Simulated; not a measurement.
**FGeH₃O₂: density, localisation and related maps**

Input

```
crystal:
  periodic: [false, false, false]
  atoms:
    - { symbol: Ge, position_ang: [0.156565, -0.161021, 0.481141] }
    - { symbol: H, position_ang: [0.30386, 0.314409, 1.911065] }
    - { symbol: O, position_ang: [1.889836, -0.255549, 0.394127] }
    - { symbol: H, position_ang: [2.340519, -0.578387, -0.371981] }
    - { symbol: F, position_ang: [-0.488828, 0.988685, -0.616292] }
    - { symbol: O, position_ang: [-0.643276, -1.643173, 0.077585] }
    - { symbol: H, position_ang: [-1.427476, -1.600464, -0.446644] }
basis:
  gaussian: { orbitals: def2-SVP }
hamiltonian:
  xc: hf
relax:
  f_tol: 0.03
  max_steps: 50
output:
  orbitals: {}
```

Command:

```sh
dft run input.yaml --threads 1 --pin off --max-ram 2048MiB --backend cpu --events-out ev --progress --plain --runs-dir out
```

The fields are those of the relaxed geometry.

Computed with an electronic-structure code, RHF/def2-SVP.

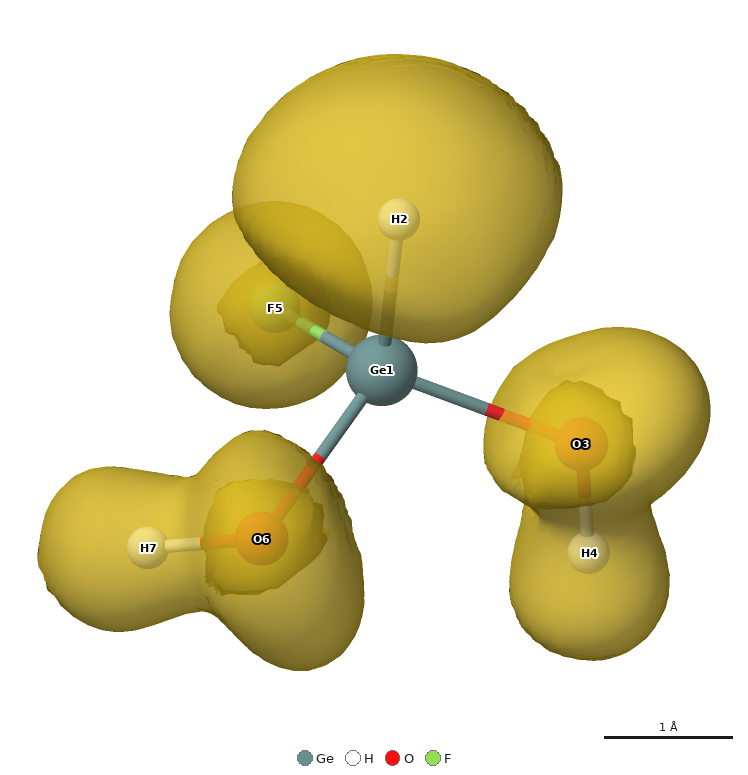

Figure 1. Isosurface of the electron localisation function at 0.75 (yellow), seen at a tilt. Only the valence region is drawn (cores and ρ < 0.01 e/Å³ removed).

What do the ELF domains correspond to?

At this value the surface marks out one region around a hydrogen nucleus, one region wrapped around F (its valence shell) and two joined regions spread over several atoms (H, O), in which their bonds and any lone pairs are merged. Profiles from the grid: Ge–F (1.72 Å): the ELF peaks at about 0.85 in the valence shell of F, 0.5 Å from its nucleus, and is about 0.25 at the midpoint. Ge–O (1.73 Å): the ELF peaks at about 0.85 in the valence shell of O, 0.6 Å from its nucleus, and is about 0.35 at the midpoint.

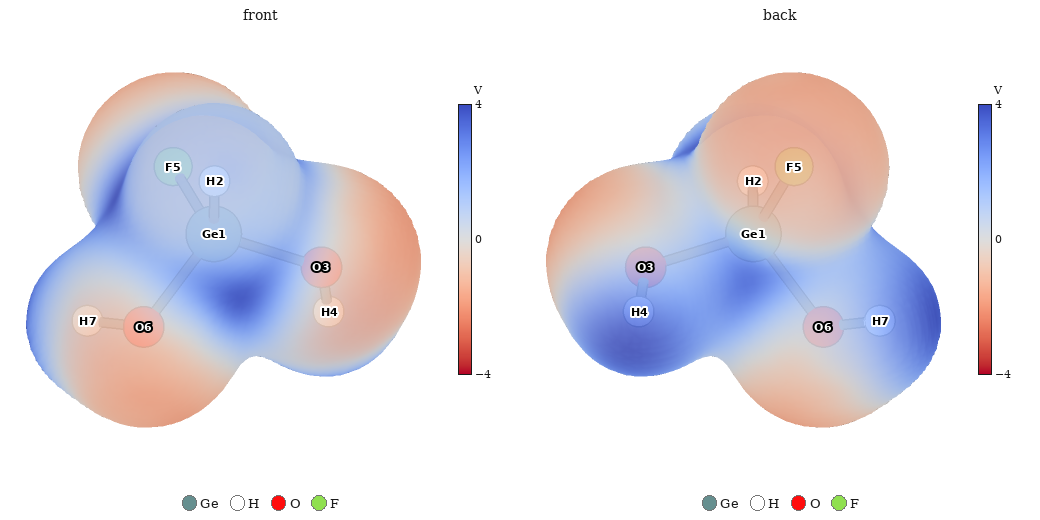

Figure 2. The electrostatic potential painted on the density surface at 0.004 e/bohr³, seen from the front and from behind; red is negative and blue positive.

Describe the electrostatic potential map.

The most negative region (about −1.8 V) lies over O3, the most positive (about +3.8 V) over Ge1, H4 and H7. O3 is a likely acceptor of a hydrogen bond.

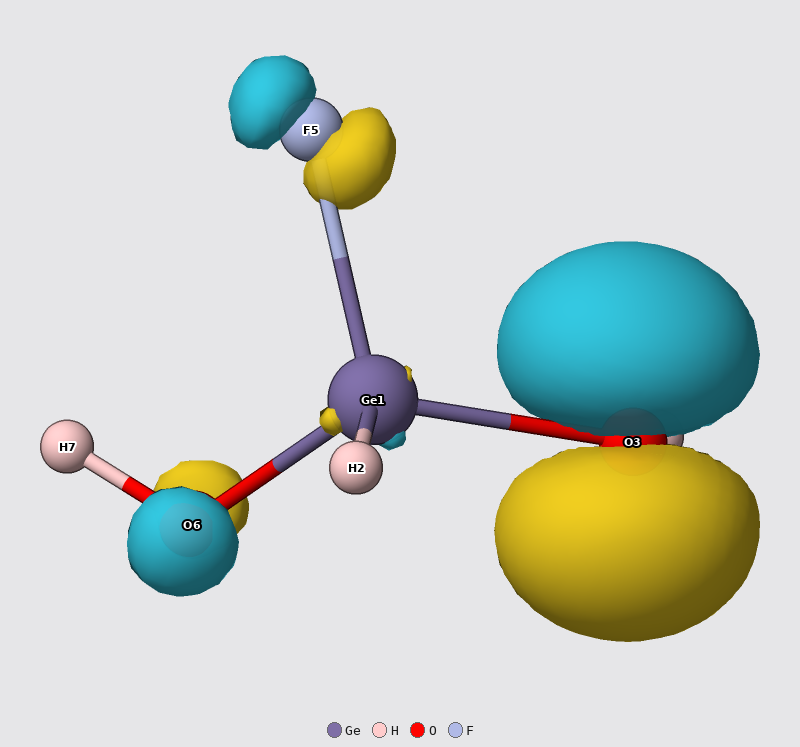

Figure 3. The HOMO−1 at ±0.2 Å⁻³ᐟ² (yellow and cyan are the two phases), seen from one side.

What is the character of this orbital?

It lies mainly on O3 (about 75 %) and Ge1 (about 10 %); largely a lone pair of O3. Its energy is −14.30 eV.

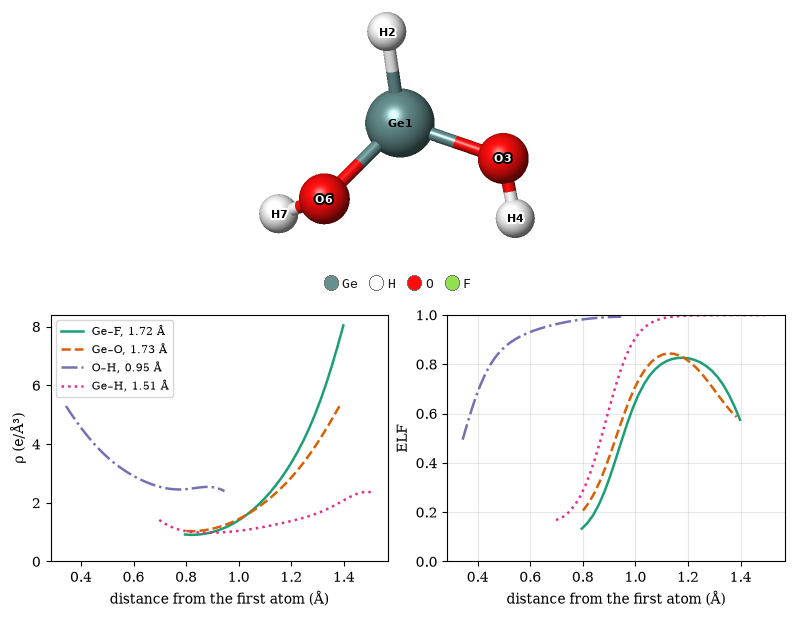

Figure 4. Electron density and electron localisation function along straight lines between neighbouring atoms. The curves leave out the atomic cores. The structure is drawn too.

Compare the contacts.

Ge–F (1.72 Å): ρ at the midpoint is about 0.93 e/Å³; the ELF peaks at about 0.85 in the valence shell of F, 0.5 Å from its nucleus, and is about 0.25 at the midpoint.
Ge–O (1.73 Å): ρ is about 1.1 e/Å³ halfway; the ELF peaks at about 0.85 in the valence shell of O, 0.6 Å from its nucleus, and is about 0.35 at the midpoint.
O–H (0.95 Å): the density is about 3.8 e/Å³ at the midpoint; the ELF climbs to about 1 towards the hydrogen, as it does in any bond to H; an ordinary covalent bond to hydrogen.
Ge–H (1.51 Å): ρ at the midpoint is about 1.1 e/Å³; the ELF climbs to about 1 towards the hydrogen.

Time and hardware: the run behind this (7 atoms in its input) took 25 s of wall time on one thread of AMD EPYC 7R43 (Zen 3), with a peak memory of 0.19 GiB. The host was shared, and the program was a development build.
